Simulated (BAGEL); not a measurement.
**HF/def2-SVP (density fitting with qzvpp-jkfit) run of C3H2NS− (SMILES N#C/C=C/[S-])**

What is the vertical singlet–triplet gap of C3H2NS− at HF/def2-SVP (density fitting with qzvpp-jkfit)? 

The results are computed with BAGEL 1.2.2.

1 further run of the same task is left out (set aside as unsound or not needed).

## 1. The structure to begin with

The species is C3H2NS− (7 atoms), meant as a singlet with charge -1. As SMILES, `N#C/C=C/[S-]`. The shape is that of a GFN2-xTB optimisation.

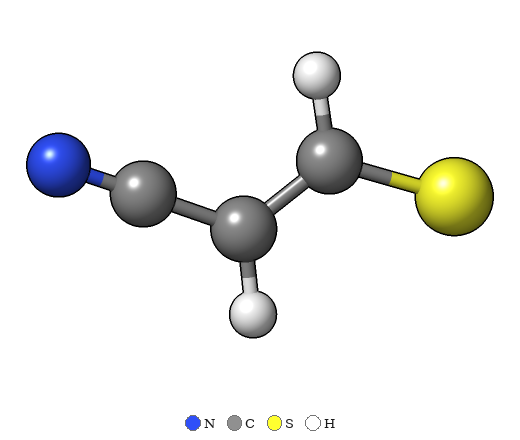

Viewed from a chosen angle; nitrogen blue, carbon grey, sulfur yellow, hydrogen white.

## 2. The energy at HF/def2-SVP (density fitting with qzvpp-jkfit)

Contents of input.json:

```json
{ "bagel": [

{
  "title": "molecule",
  "basis": "svp",
  "df_basis": "qzvpp-jkfit",
  "angstrom": true,
  "geometry": [
    { "atom": "N", "xyz": [      -0.630940,      -1.347440,       2.109350 ] },
    { "atom": "C", "xyz": [      -0.248290,      -0.930480,       1.096320 ] },
    { "atom": "C", "xyz": [       0.215550,      -0.441910,      -0.107660 ] },
    { "atom": "C", "xyz": [      -0.022510,       0.836750,      -0.525150 ] },
    { "atom": "S", "xyz": [       0.502950,       1.513930,      -1.970730 ] },
    { "atom": "H", "xyz": [       0.788700,      -1.118080,      -0.730570 ] },
    { "atom": "H", "xyz": [      -0.605450,       1.487230,       0.128430 ] }
  ]
},

{
  "title": "hf",
  "charge": -1
},

{
  "title": "print",
  "file": "orbitals.molden",
  "orbitals": true
}

]}
```

Run with:

```
$ BAGEL_NUM_THREADS=1 BAGEL input.json > input.out
```

Standard output:

```text
* using 1 threads per process

  ===============================================================
  ===============================================================

  *** Geometry ***

  { "atom" : "N", "xyz" : [     -1.192304,     -2.546293,      3.986094 ] },
  { "atom" : "C", "xyz" : [     -0.469200,     -1.758352,      2.071745 ] },
  { "atom" : "C", "xyz" : [      0.407330,     -0.835089,     -0.203448 ] },
  { "atom" : "C", "xyz" : [     -0.042538,      1.581228,     -0.992390 ] },
  { "atom" : "S", "xyz" : [      0.950438,      2.860913,     -3.724140 ] },
  { "atom" : "H", "xyz" : [      1.490427,     -2.112865,     -1.380577 ] },
  { "atom" : "H", "xyz" : [     -1.144135,      2.810457,      0.242698 ] },

  Number of auxiliary basis functions:      466

  Since a DF basis is specified, we compute 2- and 3-index integrals:
    o Being stored without compression. Storage requirement is 0.026 GB

  Number of basis functions:       84
  Number of electrons      :       43

    * METHOD: MOLECULE                             0.17

  *** RHF ***

  === Nuclear Repulsion ===
   163.6298119277

      * DIIS with orbital gradients will be used.

  === RHF iteration (svp) ===
      0       -566.34501779          0.01369197           0.05
      1       -566.45487458          0.00932359           0.05
      2       -566.49388747          0.00231579           0.05
      3       -566.49691474          0.00096538           0.05
      4       -566.49749228          0.00019165           0.05
      5       -566.49753677          0.00009136           0.05
      6       -566.49755054          0.00004540           0.06
      7       -566.49755387          0.00001803           0.05
      8       -566.49755435          0.00000937           0.05
      9       -566.49755446          0.00000542           0.05
     10       -566.49755448          0.00000298           0.05
     11       -566.49755450          0.00000096           0.05
     12       -566.49755450          0.00000054           0.05
     13       -566.49755450          0.00000027           0.05
     14       -566.49755450          0.00000012           0.05
     15       -566.49755450          0.00000005           0.05
     16       -566.49755450          0.00000003           0.05
     17       -566.49755450          0.00000001           0.05
     18       -566.49755450          0.00000000           0.05
    * SCF iteration converged.

    * Permanent dipole moment:
           (   -0.009020,     0.016685,     0.015118) a.u.

    * METHOD: HF                                   1.02

    * METHOD: PRINT                                0.01

  ===============================================================
```

It took 1.4 s on 1 thread of Arm Neoverse V2, shared host; peak memory 0.11 GiB.

## 3. The triplet

Contents of input.json:

```json
{ "bagel": [

{
  "title": "molecule",
  "basis": "svp",
  "df_basis": "qzvpp-jkfit",
  "angstrom": true,
  "geometry": [
    { "atom": "N", "xyz": [   -0.630940,   -1.347440,    2.109350 ] },
    { "atom": "C", "xyz": [   -0.248290,   -0.930480,    1.096320 ] },
    { "atom": "C", "xyz": [    0.215550,   -0.441910,   -0.107660 ] },
    { "atom": "C", "xyz": [   -0.022510,    0.836750,   -0.525150 ] },
    { "atom": "S", "xyz": [    0.502950,    1.513930,   -1.970730 ] },
    { "atom": "H", "xyz": [    0.788700,   -1.118080,   -0.730570 ] },
    { "atom": "H", "xyz": [   -0.605450,    1.487230,    0.128430 ] }
  ]
},
{
  "title": "uhf",
  "charge": -1,
  "nopen": 2
},
{
  "title": "print",
  "file": "orbitals.molden",
  "orbitals": true
}

]}
```

Run with:

```
$ BAGEL_NUM_THREADS=1 BAGEL input.json > input.out
```

Standard output:

```text
* using 1 threads per process

  ===============================================================
  ===============================================================

  *** Geometry ***

  { "atom" : "N", "xyz" : [     -1.192304,     -2.546293,      3.986094 ] },
  { "atom" : "C", "xyz" : [     -0.469200,     -1.758352,      2.071745 ] },
  { "atom" : "C", "xyz" : [      0.407330,     -0.835089,     -0.203448 ] },
  { "atom" : "C", "xyz" : [     -0.042538,      1.581228,     -0.992390 ] },
  { "atom" : "S", "xyz" : [      0.950438,      2.860913,     -3.724140 ] },
  { "atom" : "H", "xyz" : [      1.490427,     -2.112865,     -1.380577 ] },
  { "atom" : "H", "xyz" : [     -1.144135,      2.810457,      0.242698 ] },

  Number of auxiliary basis functions:      466

  Since a DF basis is specified, we compute 2- and 3-index integrals:
    o Being stored without compression. Storage requirement is 0.026 GB

  Number of basis functions:       84
  Number of electrons      :       43

    * METHOD: MOLECULE                             0.17

  *** Open-shell HF ***

  === Nuclear Repulsion ===
   163.6298119277

      * DIIS with orbital gradients will be used.

  === UHF iteration (svp) ===
      0       -566.15419652          0.03212965           0.09
      1       -566.33297008          0.01956222           0.09
      2       -566.36904129          0.01278403           0.09
      3       -566.39119044          0.00262729           0.09
      4       -566.39282274          0.00088458           0.09
      5       -566.39344397          0.00028181           0.09
      6       -566.39356442          0.00012579           0.09
      7       -566.39361204          0.00007448           0.09
      8       -566.39365100          0.00003759           0.09
      9       -566.39367291          0.00002558           0.09
     10       -566.39368524          0.00001813           0.09
     11       -566.39369718          0.00001352           0.09
     12       -566.39370503          0.00000962           0.09
     13       -566.39371026          0.00000595           0.09
     14       -566.39371366          0.00000405           0.09
     15       -566.39371573          0.00000297           0.09
     16       -566.39371610          0.00000280           0.09
     17       -566.39371628          0.00000272           0.09
     18       -566.39371636          0.00000274           0.09
     19       -566.39371633          0.00000273           0.09
     20       -566.39371631          0.00000268           0.09
     21       -566.39371620          0.00000261           0.09
     22       -566.39371595          0.00000224           0.09
     23       -566.39371590          0.00000192           0.09
     24       -566.39371588          0.00000176           0.09
     25       -566.39371602          0.00000129           0.09
     26       -566.39371613          0.00000093           0.09
     27       -566.39371614          0.00000065           0.09
     28       -566.39371612          0.00000043           0.09
     29       -566.39371612          0.00000035           0.09
     30       -566.39371613          0.00000034           0.09
     31       -566.39371613          0.00000033           0.09
     32       -566.39371614          0.00000031           0.09
     33       -566.39371614          0.00000030           0.09
     34       -566.39371614          0.00000028           0.09
     35       -566.39371614          0.00000024           0.09
     36       -566.39371614          0.00000019           0.09
     37       -566.39371614          0.00000012           0.09
     38       -566.39371614          0.00000009           0.09
     39       -566.39371614          0.00000008           0.09
     40       -566.39371614          0.00000006           0.09
     41       -566.39371614          0.00000004           0.09
     42       -566.39371614          0.00000003           0.09
     43       -566.39371614          0.00000003           0.09
     44       -566.39371614          0.00000002           0.09
     45       -566.39371614          0.00000002           0.09
     46       -566.39371614          0.00000001           0.09
     47       -566.39371614          0.00000001           0.09
    * SCF iteration converged.

    * S^2 (UHF) is 2.0433

    * Permanent dipole moment:
           (   -0.478960,    -1.216165,     1.733714) a.u.

    * METHOD: UHF                                  4.47

    * METHOD: PRINT                                0.01

  ===============================================================
```

Run time: 4.8 s. Hardware: 1 thread of Arm Neoverse V2, shared host; peak memory 0.11 GiB.

## 4. What came out

At HF/def2-SVP (density fitting with qzvpp-jkfit):

| quantity | value |
| --- | --- |
| singlet: total energy | -566.49755 Eh |
| singlet: HOMO energy | -2.81 eV |
| singlet: LUMO energy | 7.77 eV |
| singlet: HOMO–LUMO gap (to an unbound level, set by the basis) | 10.58 eV |
| triplet: total energy | -566.39372 Eh |
| triplet: ⟨S²⟩ | 2.043 |
| vertical energy of the triplet above the singlet | 2.826 eV |

What this shows: At this shape the triplet lies 2.83 eV (65 kcal/mol) above the singlet.
